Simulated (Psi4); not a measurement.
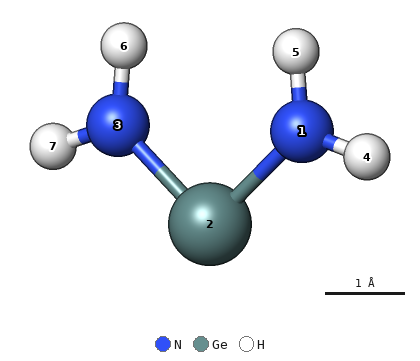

Fig. 1: The structure (ball-and-stick view, seen at a tilt; atoms are numbered from 1 in the order of the input). Sticks mark near contacts. Bond lengths as drawn: Ge–N 1.83 Å and H–N 1.01 Å.

**GeN2H4 (charge +1): single-point calculation**

- system: GeN2H4, charge +1, multiplicity 2
- method: PBE0/def2-SVPD, UKS (Psi4 1.11)

The geometry was optimised with PBE0/def2-SVPD.

### Input (geh4n2.py)
```python
import psi4

psi4.set_memory(1600000000)
psi4.set_num_threads(1)
psi4.core.set_output_file('output.dat', False)

with open('geh4n2.xyz') as f:
    atoms = ''.join(f.readlines()[2:])
molecule = psi4.geometry('1 2\n' + atoms + 'symmetry c1')

psi4.set_options({
    'basis': 'def2-SVPD',
    'reference': 'uks',
})

e_tot = psi4.energy('PBE0')
print('E =', round(e_tot, 9))
```

### File geh4n2.xyz
```
7
GeH4N2
N     -1.177012     0.099687    -0.682703
Ge    -0.070100    -1.241368    -0.102507
N      1.193511    -0.156981     0.664110
H     -2.032143    -0.105448    -1.180146
H     -1.034876     1.095301    -0.561891
H      1.181217     0.855336     0.697412
H      2.010189    -0.543136     1.116551
```

Run on 1 thread of Intel Xeon @ 2.50GHz (Skylake/Cascade Lake), 96 GiB of memory available, shared host.

Command:
```bash
python geh4n2.py
```

### The program's output
```
=> Loading Basis Set <=

    Name: DEF2-SVPD
    Role: ORBITAL
    Keyword: BASIS

         ---------------------------------------------------------
                                   SCF
                              UKS Reference
                        1 Threads,   1525 MiB Core
         ---------------------------------------------------------

  ==> Geometry <==

    Molecular point group: c1
    Full point group: C1

    Geometry (in Angstrom), charge = 1, multiplicity = 2:

       Center              X                  Y                   Z               Mass
    ------------   -----------------  -----------------  -----------------  -----------------
         N           -1.131470851558     0.960904615235    -0.609416767430    14.003074004430
         GE          -0.024558851558    -0.380150384765    -0.029220767430    73.921177761000
         N            1.239052148442     0.704236615235     0.737396232570    14.003074004430
         H           -1.986601851558     0.755769615235    -1.106859767430     1.007825032230
         H           -0.989334851558     1.956518615235    -0.488604767430     1.007825032230
         H            1.226758148442     1.716553615235     0.770698232570     1.007825032230
         H            2.055730148442     0.318081615235     1.189837232570     1.007825032230

  Running in c1 symmetry.

  Rotational constants: A =      0.44534  B =      0.25237  C =      0.16109 [cm^-1]
  Rotational constants: A =  13351.02537  B =   7565.86014  C =   4829.20801 [MHz]
  Nuclear repulsion =  185.947768739926090

  Charge       = 1
  Multiplicity = 2
  Electrons    = 49
  Nalpha       = 25
  Nbeta        = 24

  ==> Algorithm <==

  SCF Algorithm Type is DF.
  DIIS enabled.
  MOM disabled.
  Fractional occupation disabled.
  Guess Type is SAD.
  Energy threshold   = 1.00e-06
  Density threshold  = 1.00e-06
  Integral threshold = 1.00e-12

  ==> Primary Basis <==

  Basis Set: DEF2-SVPD
    Blend: DEF2-SVPD
    Number of shells: 46
    Number of basis functions: 110
    Number of Cartesian functions: 118
    Spherical Harmonics?: true
    Max angular momentum: 2

  ==> DFT Potential <==

   => LibXC <=

    Version 7.1.2

   => Composite Functional: PBE0 <=

    PBE0 Hyb-GGA Exchange-Correlation Functional

    Deriv               =              1
    GGA                 =           TRUE
    Meta                =          FALSE

    Exchange Hybrid     =           TRUE
    MP2 Hybrid          =          FALSE

   => Exchange Functionals <=

    0.7500   Perdew, Burke & Ernzerhof

   => Exact (HF) Exchange <=

    0.2500               HF

   => Correlation Functionals <=

    1.0000   Perdew, Burke & Ernzerhof

   => LibXC Density Thresholds  <==

    XC_HYB_GGA_XC_PBEH:  1.00E-15

   => Molecular Quadrature <=

    Radial Scheme          =       TREUTLER
    Pruning Scheme         =           NONE
    Nuclear Scheme         =       TREUTLER

    Blocking Scheme        =         OCTREE
    BS radius alpha        =              1
    Pruning alpha          =              1
    Radial Points          =             75
    Spherical Points       =            302
    Total Points           =         152551
    Total Blocks           =           1182
    Max Points             =            256
    Max Functions          =            109
    Weights Tolerance      =       1.00E-15

   => Loading Basis Set <=

    Name: (DEF2-SVPD AUX)
    Role: JKFIT
    Keyword: DF_BASIS_SCF

  ==> Integral Setup <==

  DFHelper Memory: AOs need 0.049 GiB; user supplied 0.710 GiB.
  SCF_SUBTYPE=INCORE selected. In-core MEM_DF algorithm will be used.
  Using in-core AOs.

  ==> MemDFJK: Density-Fitted J/K Matrices <==

    J tasked:                   Yes
    K tasked:                   Yes
    wK tasked:                   No
    Memory [MiB]:               727
    Algorithm:                 Core
    Schwarz Cutoff:           1E-12
    Mask sparsity (%):       0.3636
    Fitting Condition:        1E-10

   => Auxiliary Basis Set <=

  Basis Set: (DEF2-SVPD AUX)
    Blend: DEF2-UNIVERSAL-JKFIT
    Number of shells: 134
    Number of basis functions: 492
    Number of Cartesian functions: 637
    Spherical Harmonics?: true
    Max angular momentum: 5

  Cached 100.0% of DFT collocation blocks in 0.407 [GiB].

  Minimum eigenvalue in the overlap matrix is 2.9871767839E-04.
  Reciprocal condition number of the overlap matrix is 3.9788726013E-05.
    Using symmetric orthogonalization.

  ==> Pre-Iterations <==

  SCF Guess: Superposition of Atomic Densities via on-the-fly atomic UHF (no occupation information).

   -------------------------
    Irrep   Nso     Nmo
   -------------------------
     A        110     110
   -------------------------
    Total     110     110
   -------------------------

  ==> Iterations <==

                           Total Energy        Delta E     RMS |[F,P]|

   @DF-UKS iter SAD: -2184.38577280904701   -2.18439e+03   0.00000e+00
   @DF-UKS iter   1: -2186.67502661559956   -2.28925e+00   2.15168e-02 DIIS/ADIIS
   @DF-UKS iter   2: -2185.29909784785059    1.37593e+00   3.63025e-02 DIIS/ADIIS
   @DF-UKS iter   3: -2187.83968428408753   -2.54059e+00   3.09191e-03 DIIS/ADIIS
   @DF-UKS iter   4: -2187.70788209322973    1.31802e-01   5.13003e-03 DIIS/ADIIS
   @DF-UKS iter   5: -2187.88428351447328   -1.76401e-01   8.10708e-04 DIIS/ADIIS
   @DF-UKS iter   6: -2187.88970977991767   -5.42627e-03   2.37568e-04 DIIS/ADIIS
   @DF-UKS iter   7: -2187.89015617015366   -4.46390e-04   8.21105e-05 DIIS
   @DF-UKS iter   8: -2187.89023078969603   -7.46195e-05   2.64591e-05 DIIS
   @DF-UKS iter   9: -2187.89024030265682   -9.51296e-06   3.21211e-06 DIIS
   @DF-UKS iter  10: -2187.89024050368607   -2.01029e-07   1.07306e-06 DIIS
   @DF-UKS iter  11: -2187.89024053384537   -3.01593e-08   8.40074e-07 DIIS
  Energy and wave function converged.

  ==> Post-Iterations <==

   Electrons on quadrature grid:
      Nalpha   =   24.9999853870 ; deviation = -1.461e-05
      Nbeta    =   23.9999920969 ; deviation = -7.903e-06
      Ntotal   =   48.9999774839 ; deviation = -2.252e-05

   @Spin Contamination Metric:   4.177675494E-02
   @S^2 Expected:                7.500000000E-01
   @S^2 Observed:                7.917767549E-01
   @S   Expected:                5.000000000E-01
   @S   Observed:                5.000000000E-01

    Orbital Energies [Eh]
    ---------------------

    Alpha Occupied:

       1A   -399.273870     2A    -50.113208     3A    -44.608133
       4A    -44.607296     5A    -44.605938     6A    -14.669832
       7A    -14.669778     8A     -6.496994     9A     -4.655478
      10A     -4.653514    11A     -4.648621    12A     -1.452399
      13A     -1.451382    14A     -1.450362    15A     -1.446055
      16A     -1.444067    17A     -1.143863    18A     -1.118798
      19A     -0.792437    20A     -0.772033    21A     -0.755046
      22A     -0.668324    23A     -0.600468    24A     -0.570929
      25A     -0.475326

    Alpha Virtual:

      26A     -0.245949    27A     -0.172083    28A     -0.163092
      29A     -0.107468    30A     -0.097261    31A     -0.080882
      32A     -0.072411    33A     -0.055294    34A     -0.036526
      35A     -0.024654    36A     -0.004313    37A      0.000263
      38A      0.010457    39A      0.042042    40A      0.052275
      41A      0.053641    42A      0.060759    43A      0.065269
      44A      0.086923    45A      0.102473    46A      0.137932
      47A      0.156111    48A      0.185260    49A      0.198487
      50A      0.206685    51A      0.210188    52A      0.228096
      53A      0.232432    54A      0.248988    55A      0.264640
      56A      0.284439    57A      0.286492    58A      0.328720
      59A      0.345479    60A      0.361821    61A      0.375440
      62A      0.385389    63A      0.438267    64A      0.443446
      65A      0.489673    66A      0.512198    67A      0.530577
      68A      0.567220    69A      0.593305    70A      0.640154
      71A      0.681694    72A      0.724214    73A      0.782505
      74A      0.786631    75A      0.842959    76A      0.869865
      77A      0.933148    78A      1.069731    79A      1.146267
      80A      1.361837    81A      1.363756    82A      1.364349
      83A      1.451005    84A      1.495347    85A      1.519087
      86A      1.543265    87A      1.590108    88A      1.635871
      89A      1.645658    90A      1.732240    91A      1.782878
      92A      1.951656    93A      1.990755    94A      2.011729
      95A      2.059063    96A      2.252597    97A      2.256100
      98A      2.299082    99A      2.335754   100A      2.350685
     101A      2.353612   102A      2.383536   103A      2.387664
     104A      2.505100   105A      2.685070   106A      2.751885
     107A      3.017508   108A      3.023766   109A      3.227114
     110A      3.265157

    Beta Occupied:

       1A   -399.274132     2A    -50.113141     3A    -44.608373
       4A    -44.607247     5A    -44.606036     6A    -14.656644
       7A    -14.656594     8A     -6.497206     9A     -4.656159
      10A     -4.653516    11A     -4.648853    12A     -1.452973
      13A     -1.451224    14A     -1.450215    15A     -1.446734
      16A     -1.444322    17A     -1.111901    18A     -1.083656
      19A     -0.788259    20A     -0.763182    21A     -0.745501
      22A     -0.655718    23A     -0.510138    24A     -0.473862

    Beta Virtual:

      25A     -0.410987    26A     -0.235410    27A     -0.168649
      28A     -0.159308    29A     -0.108231    30A     -0.096727
      31A     -0.078319    32A     -0.071669    33A     -0.053145
      34A     -0.028017    35A     -0.016047    36A     -0.003242
      37A     -0.000326    38A      0.014709    39A      0.043695
      40A      0.055173    41A      0.057272    42A      0.068196
      43A      0.068236    44A      0.090624    45A      0.105567
      46A      0.140201    47A      0.158797    48A      0.186618
      49A      0.195734    50A      0.206570    51A      0.213299
      52A      0.228390    53A      0.235875    54A      0.250593
      55A      0.265017    56A      0.284300    57A      0.293506
      58A      0.331736    59A      0.345985    60A      0.369589
      61A      0.379354    62A      0.390330    63A      0.448900
      64A      0.450771    65A      0.487033    66A      0.513451
      67A      0.537804    68A      0.571322    69A      0.593346
      70A      0.645515    71A      0.686630    72A      0.726734
      73A      0.830080    74A      0.832631    75A      0.846616
      76A      0.873568    77A      0.939534    78A      1.082626
      79A      1.156206    80A      1.369122    81A      1.371564
      82A      1.373423    83A      1.456101    84A      1.504115
      85A      1.528782    86A      1.546738    87A      1.598171
      88A      1.635870    89A      1.645897    90A      1.734012
      91A      1.784460    92A      1.956401    93A      1.994009
      94A      2.046117    95A      2.093732    96A      2.292437
      97A      2.296704    98A      2.298289    99A      2.336472
     100A      2.352534   101A      2.355581   102A      2.418663
     103A      2.422867   104A      2.504878   105A      2.696912
     106A      2.766373   107A      3.031869   108A      3.037475
     109A      3.233911   110A      3.272202

    Final Occupation by Irrep:
              A
    DOCC [    24 ]
    SOCC [     1 ]
    NA   [    25 ]
    NB   [    24 ]

  @DF-UKS Final Energy: -2187.89024053384537

   => Energetics <=

    Nuclear Repulsion Energy =            185.9477687399260901
    One-Electron Energy =               -3404.5510355338101363
    Two-Electron Energy =                1101.4626401765822266
    DFT Exchange-Correlation Energy =     -70.7496139165437512
    Empirical Dispersion Energy =           0.0000000000000000
    VV10 Nonlocal Energy =                  0.0000000000000000
    Total Energy =                      -2187.8902405338453718

  UHF NO Occupations:
  HONO-2 :   23  A 1.9994862
  HONO-1 :   24  A 1.9803505
  HONO-0 :   25  A 1.0000000
  LUNO+0 :   26  A 0.0196495
  LUNO+1 :   27  A 0.0005138
  LUNO+2 :   28  A 0.0004144
  LUNO+3 :   29  A 0.0001527

Computation Completed

Properties will be evaluated at   0.000000,   0.000000,   0.000000 [a0]

Properties computed using the SCF density matrix

 Multipole Moments:

 ------------------------------------------------------------------------------------
     Multipole            Electronic (a.u.)      Nuclear  (a.u.)        Total (a.u.)
 ------------------------------------------------------------------------------------

 L = 1.  Multiply by 2.5417464519 to convert [e a0] to [Debye]
 Dipole X            :         -0.4114021            0.5172888            0.1058867
 Dipole Y            :         -6.3747171            8.0088478            1.6341307
 Dipole Z            :         -0.4899080            0.6157911            0.1258831
 Magnitude           :                                                    1.6423891

 ------------------------------------------------------------------------------------

	total time  =         13 seconds =       0.22 minutes
```

### Standard output
```
E = -2187.890240534
```

### Summary

| quantity | value |
| --- | --- |
| outcome | converged |
| total energy | −2187.890241 hartree |
| basis functions | 110 |
| ⟨S²⟩ | 0.792 |
| wall time | 14 s |
| peak memory | 0.68 GiB |
